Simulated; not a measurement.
# Where H sits on Pt(100)

H atoms on one face of a Pt(100) slab of four planes, one for every nine atoms of the outermost plane. The atoms were relaxed with PBE. Deeper planes are drawn paler.

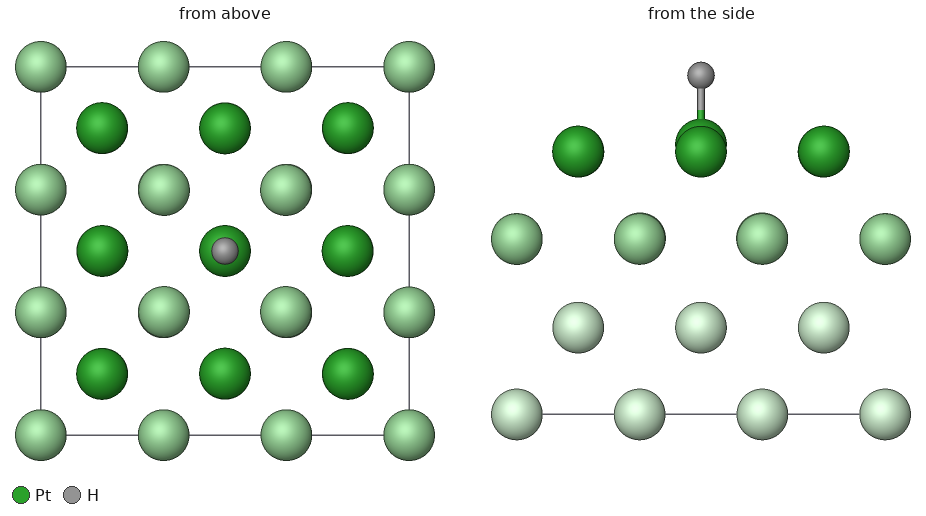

Each H sits on top of one atom, 1.70 Å above the outermost plane of Pt, with H–Pt distances of 1.56 Å. Whether another site would be lower in energy isn't told by this run.

The run (relaxation of atoms, PBE, HPt36, 37 atoms, k-mesh 4×4×1, cutoff 420 eV) took 22 min on 4 threads of Arm Neoverse N1, shared host.
